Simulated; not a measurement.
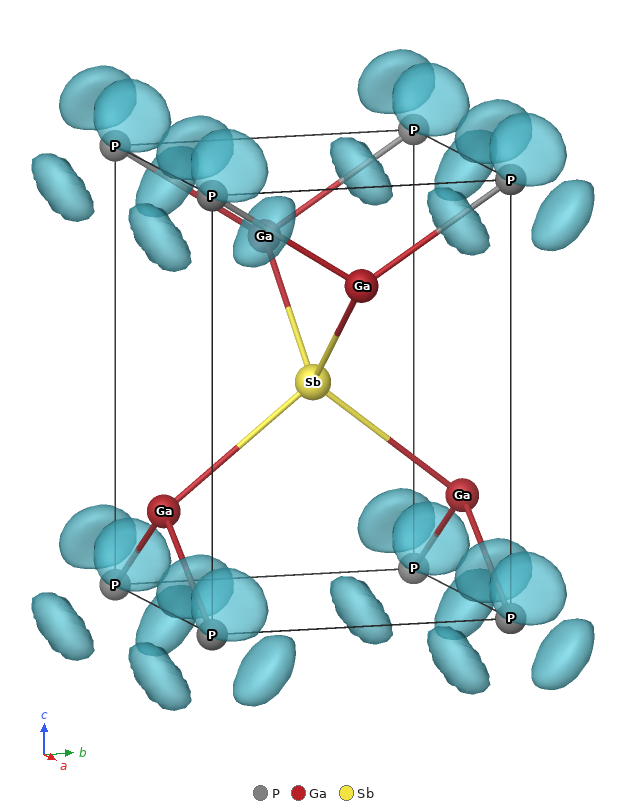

Figure 1: Ga$_{2}$SbP. Isosurface of the electron localisation function at 0.85 (cyan), seen slightly off an axis. Only the valence region is drawn (cores and ρ < 0.01 e/Å³ removed). Sticks mark near contacts.

Space group P-4m2; started from the ordered alloy on zincblende lattice prototype, which need not be the ambient phase.

Level of theory: DFT, HSE06, plane waves, PAW.

**Where are the electrons localised?**

The surface consists of four lobes of the valence shell of P pointing towards Ga (polar bonds), counted in one cell of 4 atoms. Any copies at cell faces, edges or corners count once.

Values along some short contacts:
Ga–P (2.42 Å): the ELF peaks at about 0.90 in the valence shell of P, 0.9 Å from its nucleus, and is about 0.80 at the midpoint. Ga–Sb (2.60 Å): the ELF peaks at about 0.75 between the atoms.

Time and hardware: the HSE06 single point behind this (4 atoms in its input) took 3.4 min of wall time on 2 threads of Arm Neoverse N1. The host was shared, and the program was a development build.
